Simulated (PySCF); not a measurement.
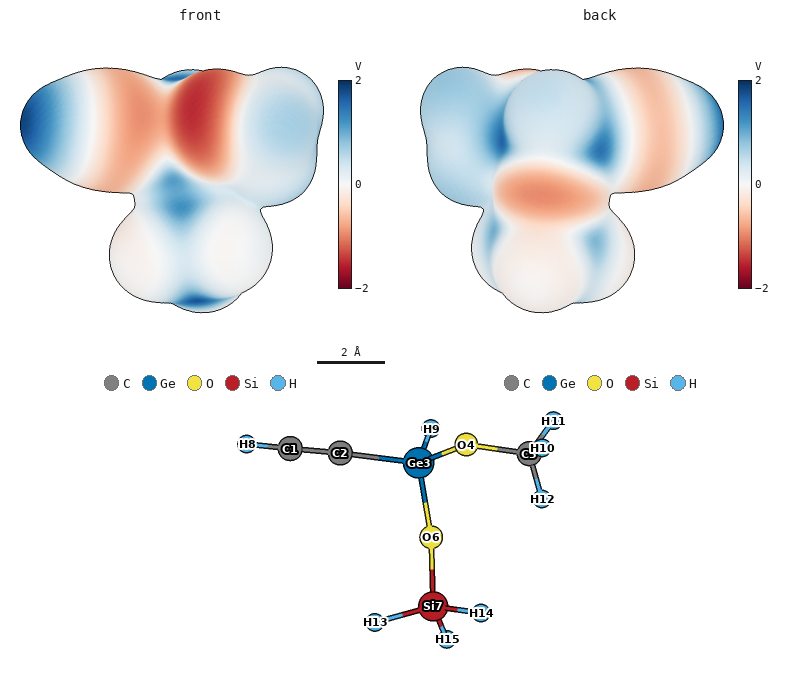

*C₃H₈GeO₂Si. The electrostatic potential painted on the density surface at 0.002 e/bohr³, seen from the front and from behind; red is negative and blue positive. The bare structure is drawn below in the same view.*

Geometry: GFN2-xTB.

Computed with wB97X-D/def2-SVPD, SCF density, gas phase (PySCF 2.14.0).

```tsv
atom	x (Å)	y (Å)	z (Å)
C	-1.2458	3.2349	-0.2657
C	-0.6797	2.2329	-0.6139
Ge	0.1549	0.6142	-1.1605
O	1.5180	0.4801	-0.0774
C	2.3535	-0.6442	0.1029
O	-0.9006	-0.7489	-0.9319
Si	-1.7602	-1.5740	0.1718
H	-1.7265	4.1209	0.0413
H	0.5060	0.5189	-2.6225
H	2.9239	-0.4709	1.0171
H	3.0459	-0.7583	-0.7348
H	1.7742	-1.5649	0.2095
H	-2.7232	-0.6809	0.8160
H	-0.8582	-2.1497	1.1752
H	-2.3866	-2.6022	-0.6548
```

Q: Which sites attract a positive test charge, and which a negative one?

A: A positive charge is drawn to the negative regions and a negative charge to the positive ones. The most negative region (about −1.5 V) lies over O4, the most positive (about +1.7 V) over H8. O4 is a likely acceptor of a hydrogen bond.

Run time: the TDDFT wB97X-D/def2-SVPD run behind this (15 atoms in its input) took 2.2 min (wall time) on one thread of Arm Neoverse N1, with a peak memory of 0.99 GiB. The host was shared with other jobs.
